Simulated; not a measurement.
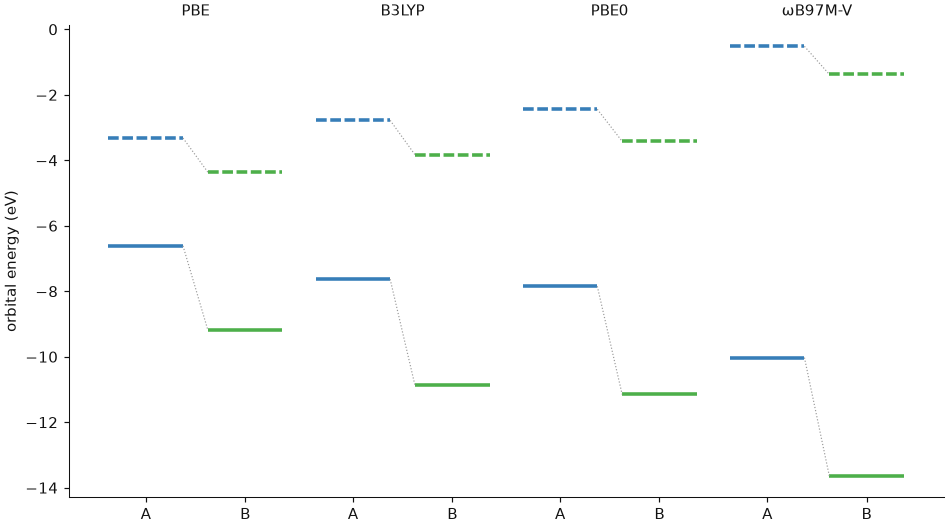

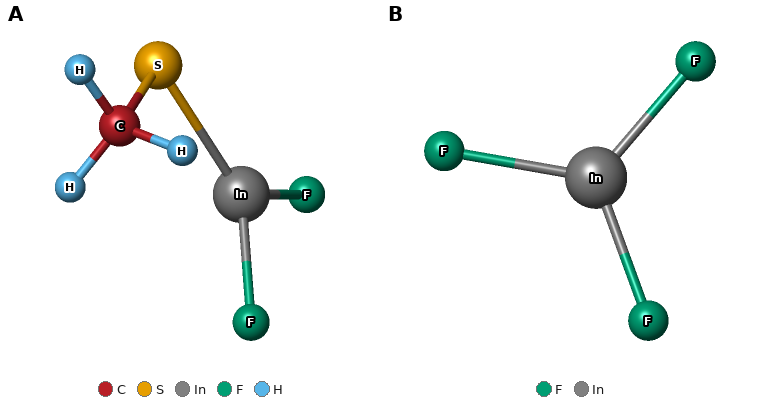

One change: A, CH₃F₂InS (SMILES C[S][In]([F])[F]), becomes B, InF₃ (SMILES [F][In]([F])[F]). CH₃S (bound through S) on In is replaced by F. HOMO (solid) and LUMO (dashed) computed in def2-TZVPP at PBE0-D4/def2-TZVP geometries, both minima by their frequencies, gas phase.

**What does the change do to HOMO and LUMO?**

PBE: the HOMO falls by 2.57 eV, the LUMO falls by 1.04 eV, and the separation goes from 3.29 to 4.82 eV. B3LYP: the HOMO falls by 3.25 eV, the LUMO falls by 1.05 eV, and the separation goes from 4.85 to 7.05 eV. PBE0: the HOMO falls by 3.30 eV, the LUMO falls by 0.98 eV, and the separation goes from 5.41 to 7.73 eV. ωB97M-V: the HOMO falls by 3.61 eV, the LUMO falls by 0.85 eV, and the separation goes from 9.51 to 12.26 eV.

**Do the functionals agree on the effect?**

They agree on the direction for both levels; the HOMO shift lies between −3.61 and −2.57 eV and the LUMO shift between −1.05 and −0.85 eV, while the separations themselves differ by up to 7.4 eV between functionals.

Note: core potentials past krypton; spin-orbit coupling is left out, and with In it can shift these values; one conformer of each flexible molecule.
